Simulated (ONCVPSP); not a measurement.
| Item | Value |
| --- | --- |
| Element | gallium (Ga) |
| Generator | ONCVPSP 4.0.1 |
| Type | optimised norm-conserving Vanderbilt (ONCV) |
| Functional | PBE |
| Relativity | scalar-relativistic |
| Frozen core | [Ar] |
| Valence charge | 13 |
| Reference configuration | 3d10 4s1 4p2 |
| Partial waves | 4s: rc 2.05 bohr, ncon 4, nbas 8, qcut 3.1 1/bohr, 2 projectors, debl 2.6 Ha; 4p: rc 2.65 bohr, ncon 3, nbas 6, qcut 3.7 1/bohr, 3 projectors, debl 3.4 Ha; 3d: rc 1.05 bohr, ncon 3, nbas 8, qcut 15.8 1/bohr, 2 projectors, debl 2.8 Ha |
| Local potential | polynomial inside 0.80 bohr (lpopt 1, dvloc0 4 Ha) |
| Core correction | Teter function, fcfact 5, rcfact 1.55 |

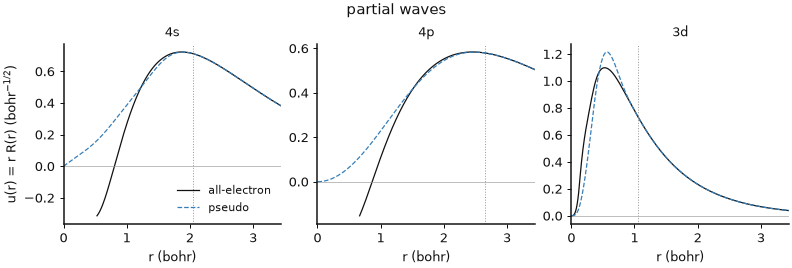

Partial waves u(r) = r R(r), all-electron (solid) and pseudo (dashed). Dotted lines mark the matching radii. The all-electron curves start outside the innermost oscillations, which aren't drawn.

Pseudo-waves: 4s has no node; 4p has no node; 3d has no node.

* Cutoffs needed: 94 Ha and 105 Ha (the cutoffs at which the residual kinetic energy of the hardest occupied pseudo-wave falls to 1 and 0.1 mHa per electron)
* Ghost test: no bound ghost flagged; GHOST(+) flagged for s at 9.5 eV, p at 209.8 eV
* Largest excitation error: -5.1 meV (all-electron minus pseudo) for 3d10 4s1 4p0, out of 4 test configurations
* rms error of d²Exc/dni dnj: 6.07 mHa without and 0.95 mHa with the model core

Timing: the ONCVPSP run behind this took 3.9 s (wall time) on one thread (processor not recorded).
